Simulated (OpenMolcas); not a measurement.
# At⁺: multiconfigurational calculation

- system: At⁺.
- method: state-averaged CASSCF, active space 4 electrons in the shell 6p, basis ANO-RCC-VDZP, DKH2 scalar Hamiltonian, spin-orbit coupling by RASSI with atomic mean-field integrals (OpenMolcas)

**Log (extracts)**
```
--- SEWARD ---
Basis set label: AT.ANO-RCC...7S6P4D2F1G.

      Electronic valence basis set:
      ------------------
      Associated Effective Charge  85.000000 au
      Associated Actual Charge     85.000000 au
      Nuclear Model: Point charge

      Shell  nPrim  nBasis  Cartesian Spherical Contaminant
         s      25       7        X
         p      22       6        X
         d      16       4                 X
         f      12       2                 X
         g       4       1                 X
                  Relativistic Douglas-Kroll-Hess integrals:
                    - DKH order of Hamiltonian: 2
                    - DKH order of Properties : 0
                  Atomic mean-field integrals
--- RASSCF ---
Wave function specifications:
      -----------------------------

      Number of closed shell electrons          80
      Number of electrons in active shells       4
      Max number of holes in RAS1 space          0
      Max nr of electrons in RAS3 space          0
      Number of inactive orbitals               40
      Number of active orbitals                  3
      Number of secondary orbitals              25
      Spin quantum number                      1.0
      State symmetry                             1
Orbital specifications:
      -----------------------

      Symmetry species                           1   2
                                                ag  au
      Frozen orbitals                            0   0
      Inactive orbitals                         21  19
      Active orbitals                            0   3
      RAS1 orbitals                              0   0
      RAS2 orbitals                              0   3
      RAS3 orbitals                              0   0
      Secondary orbitals                        15  10
      Deleted orbitals                           0   0
      Number of basis functions                 36  32
      Number of CSFs                             3
      Number of root(s) required                 3
      Iter CI   SX   CI       RASSCF       Energy    max ROT     max BLB   max BLB  Level Ln srch  Step   QN
          iter iter root      energy       change     param      element    value   shift minimum  type update
 Nr of preliminary CI iterations:   1
      Total energies have been shifted. Add               -22000.00 au
        1   1    4    0  -845.07494282    0.00E+00   7.51E-02   21  22 1  1.06E-01*  0.00   0.00    SX    NO
        2   1    4    0  -845.09451366   -1.96E-02*  9.92E-03   17  24 1 -4.05E-02*  0.00   0.00    SX    NO
        3   1    4    0  -845.09601669   -1.50E-03*  6.32E-03   20  27 1  1.26E-02*  0.00   0.00    SX    NO
        4   1    3    0  -845.09626788   -2.51E-04*  2.40E-03   17  24 1 -6.13E-03*  0.00   0.00    SX    NO
        5   1    3    0  -845.09631360   -4.57E-05*  7.50E-04   20  27 1  2.52E-03*  0.00   0.70    QN   YES
        6   1    2    0  -845.09632399   -1.04E-05* -7.31E-06   21  22 1  2.63E-05   0.00   1.00    QN   YES
        7   1    2    0  -845.09632399   -6.44E-10   1.53E-06   21  22 1  4.13E-06   0.00   1.11    QN   YES
      Convergence after  7 iterations
        8   1    2    0  -845.09632399   -2.18E-11   1.53E-06   21  22 1  2.53E-07   0.00   1.11    QN   YES
      Natural orbitals and occupation numbers for root  1
      sym 2:   1.000000   2.000000   1.000000
      Natural orbitals and occupation numbers for root  2
      sym 2:   2.000000   1.000000   1.000000
      Natural orbitals and occupation numbers for root  3
      sym 2:   1.000000   1.000000   2.000000
::    RASSCF root number  1 Total energy: -22845.09632399
::    RASSCF root number  2 Total energy: -22845.09632399
::    RASSCF root number  3 Total energy: -22845.09632399
--- RASSCF ---
Wave function specifications:
      -----------------------------

      Number of closed shell electrons          80
      Number of electrons in active shells       4
      Max number of holes in RAS1 space          0
      Max nr of electrons in RAS3 space          0
      Number of inactive orbitals               40
      Number of active orbitals                  3
      Number of secondary orbitals              25
      Spin quantum number                      0.0
      State symmetry                             1
Orbital specifications:
      -----------------------

      Symmetry species                           1   2
                                                ag  au
      Frozen orbitals                            0   0
      Inactive orbitals                         21  19
      Active orbitals                            0   3
      RAS1 orbitals                              0   0
      RAS2 orbitals                              0   3
      RAS3 orbitals                              0   0
      Secondary orbitals                        15  10
      Deleted orbitals                           0   0
      Number of basis functions                 36  32
      Number of CSFs                             6
      Number of root(s) required                 6
      Iter CI   SX   CI       RASSCF       Energy    max ROT     max BLB   max BLB  Level Ln srch  Step   QN
          iter iter root      energy       change     param      element    value   shift minimum  type update
 Nr of preliminary CI iterations:   1
      Total energies have been shifted. Add               -22000.00 au
        1   1    4    0  -845.03845687    0.00E+00  -6.57E-03   22  25 2 -7.23E-03*  0.00   0.00    SX    NO
        2   1    3    0  -845.03860782   -1.51E-04* -8.26E-04   21  22 1  2.69E-03*  0.00   0.00    SX    NO
        3   1    3    0  -845.03861455   -6.73E-06*  4.25E-04   18  26 1 -7.37E-04*  0.00   0.00    SX    NO
        4   1    3    0  -845.03861548   -9.27E-07*  1.38E-04   18  26 1  3.65E-04*  0.00   0.00    SX    NO
        5   1    3    0  -845.03861564   -1.65E-07*  4.63E-05   18  26 1 -1.52E-04*  0.00   0.70    QN   YES
        6   1    2    0  -845.03861568   -3.74E-08* -1.17E-06   21  22 1  3.78E-06   0.00   1.00    QN   YES
        7   1    2    0  -845.03861568   -2.55E-11  -3.17E-07   21  22 1  8.32E-07   0.00   1.02    QN   YES
      Convergence after  7 iterations
        8   1    2    0  -845.03861568   -1.82E-11  -3.17E-07   21  22 1  1.62E-08   0.00   1.02    QN   YES
      Natural orbitals and occupation numbers for root  1
      sym 2:   0.999418   2.000000   1.000582
      Natural orbitals and occupation numbers for root  2
      sym 2:   0.998828   1.999999   1.001173
      Natural orbitals and occupation numbers for root  3
      sym 2:   2.000000   0.999352   1.000648
::    RASSCF root number  1 Total energy: -22845.05012572
::    RASSCF root number  2 Total energy: -22845.05012572
::    RASSCF root number  3 Total energy: -22845.05012572
::    RASSCF root number  4 Total energy: -22845.05012572
::    RASSCF root number  5 Total energy: -22845.05012572
::    RASSCF root number  6 Total energy: -22844.98106549
--- RASSI ---
SPIN-FREE ENERGIES:
  (Shifted by EMIN (a.u.) =     -22845.0963239944)

 SF State       Relative EMIN(au)   Rel lowest level(eV)    D:o, cm**(-1)      L_eff

     1             0.0000000000        0.0000000000              0.0000         1.0
     2             0.0000000025        0.0000000677              0.0005         1.0
     3             0.0000000025        0.0000000677              0.0005         1.0
     4             0.0461982752        1.2571191107          10139.3494         2.0
     5             0.0461982752        1.2571191107          10139.3494         2.0
     6             0.0461982777        1.2571191791          10139.3500         2.0
     7             0.0461982777        1.2571191791          10139.3500         2.0
     8             0.0461982786        1.2571192016          10139.3502         2.0
     9             0.1152585018        3.1363436108          25296.3172         0.0
     Dipole printing threshold changed to   1.00000000E+00
Eigenvalues of complex Hamiltonian:
   -----------------------------------
  (Shifted by EMIN (a.u.) =     -22845.0963239944)

 SO State       Relative EMIN(au)   Rel lowest level(eV)    D:o, cm**(-1)     J-value

     1            -0.0620264648        0.0000000000              0.0000         1.3
     2            -0.0620264646        0.0000000045              0.0000         1.2
     3            -0.0620264646        0.0000000045              0.0000         1.6
     4            -0.0620264641        0.0000000179              0.0001         1.8
     5            -0.0620264641        0.0000000179              0.0001         1.8
     6            -0.0115705022        1.3729766871          11073.8038         0.0
     7             0.0369724864        2.6938986988          21727.7583         0.6
     8             0.0369724864        2.6938986988          21727.7583         1.0
     9             0.0369724878        2.6938987375          21727.7586         0.6
    10             0.0712522565        3.6266987646          29251.2982         1.8
    11             0.0712522565        3.6266987646          29251.2982         1.8
    12             0.0712522585        3.6266988173          29251.2987         1.0
    13             0.0712522585        3.6266988173          29251.2987         1.8
    14             0.0712522591        3.6266988346          29251.2988         1.3
    15             0.2007739761        7.1511643020          57678.0299         0.0
Weights of the five most important spin-orbit-free states for each spin-orbit state.

 SO State  Total energy (au)           Spin-free states, spin, and weights
 -------------------------------------------------------------------------------------------------------
    1        -0.062026       1 1.0  0.5413    8 0.0  0.1880    2 1.0  0.1358    3 1.0  0.1349    7 0.0  0.0000
    2        -0.062026       1 1.0  0.4060    2 1.0  0.3025    7 0.0  0.1276    3 1.0  0.1035    6 0.0  0.0603
    3        -0.062026       1 1.0  0.4060    3 1.0  0.3025    6 0.0  0.1276    2 1.0  0.1035    7 0.0  0.0603
    4        -0.062026       2 1.0  0.4060    3 1.0  0.4060    4 0.0  0.1853    5 0.0  0.0027    6 0.0  0.0000
    5        -0.062026       3 1.0  0.4064    2 1.0  0.4056    5 0.0  0.1853    4 0.0  0.0027    1 1.0  0.0000
    6        -0.011571       9 0.0  0.4027    3 1.0  0.1991    2 1.0  0.1991    1 1.0  0.1991    8 0.0  0.0000
    7         0.036972       3 1.0  0.5000    1 1.0  0.5000    2 1.0  0.0000    6 0.0  0.0000    7 0.0  0.0000
    8         0.036972       2 1.0  0.5000    1 1.0  0.5000    3 1.0  0.0000    7 0.0  0.0000    6 0.0  0.0000
    9         0.036972       3 1.0  0.5000    2 1.0  0.5000    1 1.0  0.0000    7 0.0  0.0000    5 0.0  0.0000
   10         0.071252       5 0.0  0.8114    2 1.0  0.0941    3 1.0  0.0939    4 0.0  0.0006    1 1.0  0.0000
   11         0.071252       4 0.0  0.8114    3 1.0  0.0940    2 1.0  0.0940    5 0.0  0.0006    1 1.0  0.0000
   12         0.071252       7 0.0  0.8119    1 1.0  0.0940    2 1.0  0.0937    3 1.0  0.0003    6 0.0  0.0002
```

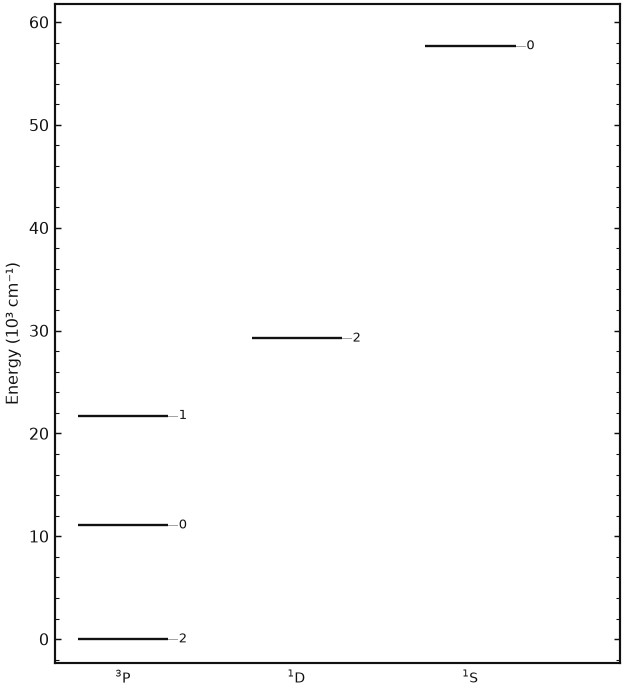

Fig. 1: Level diagram of At II (At⁺). The lowest level is 6p⁴ ³P₂. The first excited level, 6p⁴ ³P₀, lies at 11,100 cm⁻¹. The ground term spreads over 21,700 cm⁻¹ in the order J = 2, 0, 1, an irregular order. All levels drawn have even parity, so no electric dipole line joins them. The leading LS term holds 76 % of a level on average, 81 % of the ground level. The ground level has g = 1.407. Spin-orbit coupling puts the ground level 13,600 cm⁻¹ below the lowest spin-free term.

```tsv
Configuration	Level	E (cm⁻¹)	Landé g
6p⁴	³P₂	0	1.407
6p⁴	³P₀	11,070	–
6p⁴	³P₁	21,730	1.501
6p⁴	¹D₂	29,250	1.094
6p⁴	¹S₀	57,680	–
```

**The input**
```
&GATEWAY
Coord
1

At 0.0 0.0 0.0
Basis=ANO-RCC-VDZP
Group=XYZ
NoMove
AngMom=0.0 0.0 0.0
AMFI
&SEWARD
&RASSCF
FileOrb=start.orb
Symmetry=1
Spin=3
nActEl=4 0 0
Inactive=21 19
Ras2=0 3
CIRoot=3 3 1
SDav=3
CIMx=300
Iter=120 100
PrWF=0.3
OrbListing=Nothing
MaxOrb=0
Atom
>>> COPY $Project.JobIph JOB001
&RASSCF
FileOrb=start.orb
Symmetry=1
Spin=1
nActEl=4 0 0
Inactive=21 19
Ras2=0 3
CIRoot=6 6 1
SDav=6
CIMx=300
Iter=120 100
PrWF=0.3
OrbListing=Nothing
MaxOrb=0
Atom
>>> COPY $Project.JobIph JOB002
&RASSI
NrOfJobIphs=2 3 6
1 2 3
1 2 3 4 5 6
IphNames
JOB001
JOB002
EJob
SpinOrbit
DIPRint=1.0
SOCoupling=1000.0
Subsets=2
MEES
Property=10
'ANGMOM' 1 'ANGMOM' 2 'ANGMOM' 3 'MLTPL  1' 1 'MLTPL  1' 2 'MLTPL  1' 3
'AMFI' 1 'AMFI' 2 'AMFI' 3 'MLTPL  2' 6
SOProperty=3
'ANGMOM' 1 'ANGMOM' 2 'ANGMOM' 3
```

The file start.orb holds starting orbitals from an earlier step. A driver script formed the levels outside the program, from RASSI's spin-orbit matrix and the active-space energies, averaged over the components of each term or state.

**Results in brief**

```
                                 quantity                      value
                                  outcome                  converged
                             lowest level                    6p⁴ ³P₂
                      first excited level       6p⁴ ³P₀, 11,074 cm⁻¹
      energy of the lowest spin-free term       −22845.09632 hartree
    energy of the lowest spin-orbit level       −22845.15835 hartree
largest spread among components of a term                   0.0 cm⁻¹
                                 hardware  1 CPU thread, shared host
                                wall time                      2.1 s
```

**Notes**

Without dynamic correlation the splittings between terms come out too large, often by 20 to 50 %. Caveats: spin-orbit splittings of 6p ions too small; only configurations of the active space are included.
